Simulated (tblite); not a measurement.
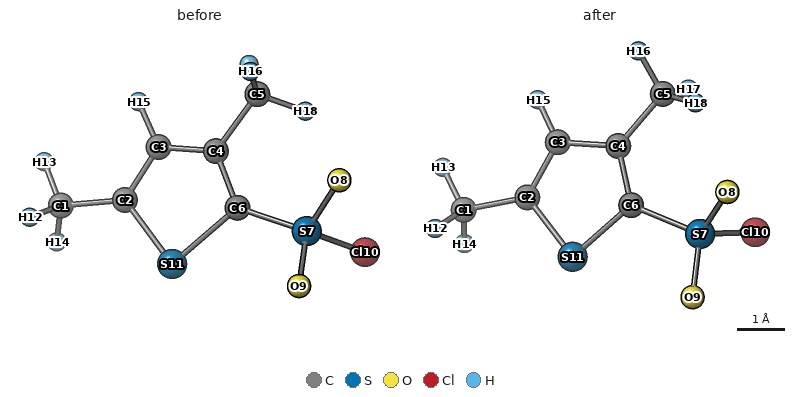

The structure of C6H7ClO2S2 before (left) and after (right) a relaxation, at one scale.

Style: ball-and-stick. Shown at a tilt.

These are results of GFN2-xTB geometry optimisation, gas phase (tblite), not measurements. 

Question: What changed between the two?

Answer: The atom that moves furthest after the best rigid fit is H17 (1.01 Å). Largest moves by element: H 1.01 Å, O 0.64 Å, Cl 0.49 Å, S 0.18 Å, C 0.16 Å. Among the contacts that change: C6–S11 1.903 → 1.716 Å, S7–O9 1.516 → 1.425 Å, S7–O8 1.515 → 1.427 Å, C2–S11 1.824 → 1.738 Å. Bond angles that change, for instance: O8–S7–O9 108.2° → 119.6°, C4–C6–S11 105.6° → 114.3°, C3–C4–C6 118.5° → 110.3°. Groups turn about C4–C5 by about 50°. Over 129 geometry steps the energy falls by 31.2 kcal/mol.
